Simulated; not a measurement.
**CH4AlFS: energies of removing a hydrogen, by script**

The task is energies of removing a hydrogen, for CH4AlFS. SMILES: FC[S][AlH2].

Computed with an electronic-structure code through its Python package. Level of theory: MP2/def2-SVP.

## 1. Starting point

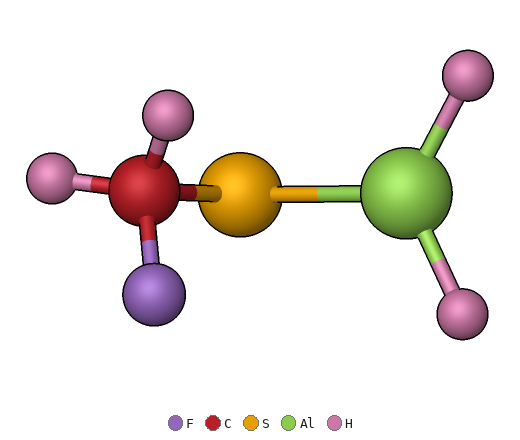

The structure that the script starts from, seen from a chosen angle (fluorine purple, carbon red, sulfur amber, aluminium green, hydrogen pink).

The script holds or builds the structure itself.

## 2. Script

ch4alfs_bde.py

```python
import dft as az

BASIS = "def2-SVP"
LEVEL = "mp2"


def energy_of(molecule, charge=0, unpaired=0):
    calc = molecule.calculation().basis(gaussian=BASIS).correlation(LEVEL)
    if charge:
        calc = calc.charge(charge)
    if unpaired:
        calc = calc.spin("collinear", total=unpaired)
    report = calc.run(threads=1).report
    if report["published_state_doubts"]:
        print("  doubts:", report["published_state_doubts"])
    return report["free_energy_ev"]

def without(molecule, index):
    rest = az.Crystal.molecule()
    for i, site in enumerate(molecule.cartesian_sites):
        if i != index:
            rest = rest.atom(site.symbol, site.position_ang)
    return rest

geometry_ang = [
    ("F", (0.5581, 0.5123, 1.7024)),
    ("C", (0.2414, 1.2258, 0.5103)),
    ("S", (-1.318, 0.5918, -0.2538)),
    ("Al", (-0.377, -1.4603, -0.7377)),
    ("H", (1.1015, 1.1079, -0.2061)),
    ("H", (0.1112, 2.3227, 0.7332)),
    ("H", (0.2945, -1.7227, -2.1333)),
    ("H", (-0.5196, -2.6345, 0.3292)),
]
molecule = az.Crystal.molecule()
for symbol, xyz in geometry_ang:
    molecule = molecule.atom(symbol, xyz)

whole = energy_of(molecule, 0)
hydrogen = energy_of(az.Crystal.molecule().atom("H", (0, 0, 0)), 0, 1)
print(f"E(molecule) = {whole:.5f} eV, E(H) = {hydrogen:.5f} eV")
for index in [5, 7]:
    radical = energy_of(without(molecule, index), 0, 1)
    print(f"H{index}: homolysis {23.060548 * (radical + hydrogen - whole):.1f} kcal/mol")
```

## 3. What the engine is handed

The engine receives this input (first run):

```yaml
crystal:
  periodic: [false, false, false]
  atoms:
    - { symbol: F, position_ang: [0.5581, 0.5123, 1.7024] }
    - { symbol: C, position_ang: [0.2414, 1.2258, 0.5103] }
    - { symbol: S, position_ang: [-1.318, 0.5918, -0.2538] }
    - { symbol: Al, position_ang: [-0.377, -1.4603, -0.7377] }
    - { symbol: H, position_ang: [1.1015, 1.1079, -0.2061] }
    - { symbol: H, position_ang: [0.1112, 2.3227, 0.7332] }
    - { symbol: H, position_ang: [0.2945, -1.7227, -2.1333] }
    - { symbol: H, position_ang: [-0.5196, -2.6345, 0.3292] }
basis:
  gaussian:
    orbitals: def2-SVP
correlation:
  method: mp2
```

## 4. The run

On the command line:

```sh
python ch4alfs_bde.py
```

The program printed:

```text
E(molecule) = -21205.42381 eV, E(H) = -13.58606 eV
H5: homolysis 106.4 kcal/mol
H7: homolysis 81.2 kcal/mol
```

It took 3.6 s on 1 thread of Arm Neoverse V2, shared host; peak memory 0.22 GiB.

## 5. Inputs of later runs

The engine's inputs for the other runs:

Run 2, against run 1:

```diff
@@ -4,8 +4 @@
-    - { symbol: F, position_ang: [0.5581, 0.5123, 1.7024] }
-    - { symbol: C, position_ang: [0.2414, 1.2258, 0.5103] }
-    - { symbol: S, position_ang: [-1.318, 0.5918, -0.2538] }
-    - { symbol: Al, position_ang: [-0.377, -1.4603, -0.7377] }
-    - { symbol: H, position_ang: [1.1015, 1.1079, -0.2061] }
-    - { symbol: H, position_ang: [0.1112, 2.3227, 0.7332] }
-    - { symbol: H, position_ang: [0.2945, -1.7227, -2.1333] }
-    - { symbol: H, position_ang: [-0.5196, -2.6345, 0.3292] }
+    - { symbol: H, position_ang: [0.0, 0.0, 0.0] }
@@ -14,0 +8,3 @@
+magnetization:
+  spin_polarized: true
+  initial_magnetization: 1.0
```

Run 3, against run 1:

```diff
@@ -9 +8,0 @@
-    - { symbol: H, position_ang: [0.1112, 2.3227, 0.7332] }
@@ -14,0 +14,3 @@
+magnetization:
+  spin_polarized: true
+  initial_magnetization: 1.0
```

Run 4, against run 1:

```diff
@@ -11 +10,0 @@
-    - { symbol: H, position_ang: [-0.5196, -2.6345, 0.3292] }
@@ -14,0 +14,3 @@
+magnetization:
+  spin_polarized: true
+  initial_magnetization: 1.0
```

## 6. What the script built

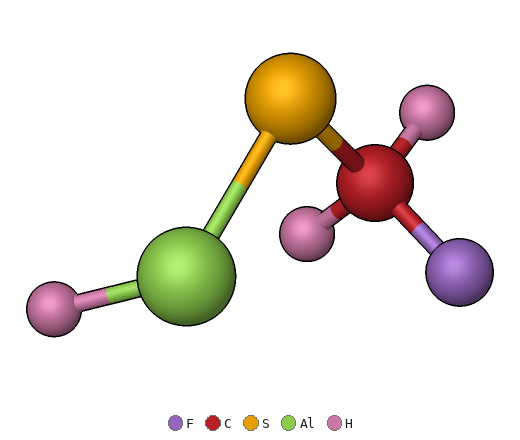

The system of run 4 as the script built it (7 atoms; fluorine purple, carbon red, sulfur amber, aluminium green, hydrogen pink).

## 7. The runs side by side

The 4 runs, in the order started:

| run | system | unpaired or total moment | energy (eV) | <S²> | iterations in all | CPU time (s) |
| --- | --- | --- | --- | --- | --- | --- |
| 1 | CH4AlFS | not set | -21205.4238 | 0.00 | 14 | 0.87 |
| 2 | H | 1 | -13.5861 | 0.75 | 8 | 0.01 |
| 3 | CH3AlFS | 1 | -21187.2240 | 0.76 | 16 | 1.1 |
| 4 | CH3AlFS | 1 | -21188.3155 | 0.76 | 16 | 1.1 |

Totals carry meaning only in balanced differences at one level of theory.

## 8. Results

| quantity | value |
| --- | --- |
| weakest bond to hydrogen among those tried (homolysis) | H7 (counted from 0), 81.2 kcal/mol |
| runs compared | 4 |

In words: Atoms are numbered as in the script, from 0. The fragments aren't relaxed and zero-point energy is left out, so these aren't bond dissociation enthalpies. All 4 runs converged (8 to 16 cycles). The geometry is a force-field or estimated start, not a minimum of this method, and the basis set is short of its limit. All parts are taken at fixed geometry, without zero-point energy.
